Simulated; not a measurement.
# Where Mg sits on Zr(0001)

Mg atoms on one face of a Zr(0001) slab of four planes, one for every nine atoms of the outermost plane. The atoms were relaxed with PBE. Deeper planes are drawn paler.

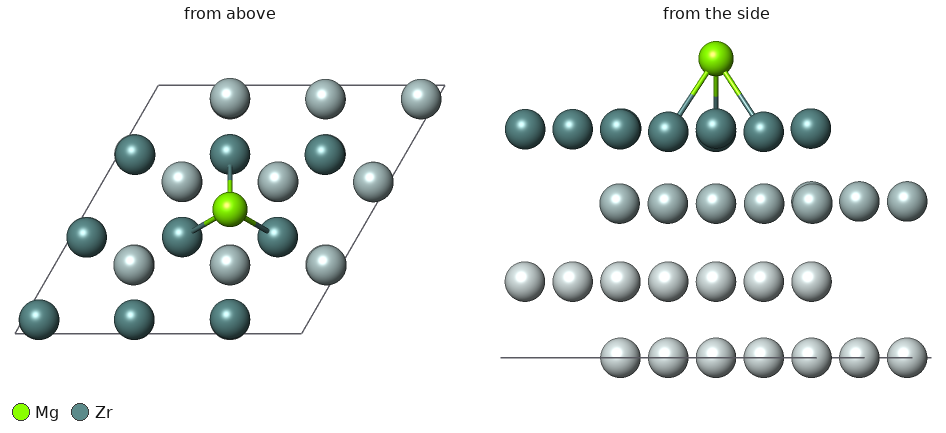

Each Mg sits in a hollow between three atoms, 2.41 Å above the outermost plane of Zr, with Mg–Zr distances of 3.10 Å. No atom of the second plane lies below it, which makes it the fcc hollow. Whether another site would be lower in energy isn't told by this run.

Run time: 7.7 min on 4 threads of Arm Neoverse V2, shared host (relaxation of atoms, PBE, MgZr36, 37 atoms, k-mesh 4×4×1, cutoff 420 eV).
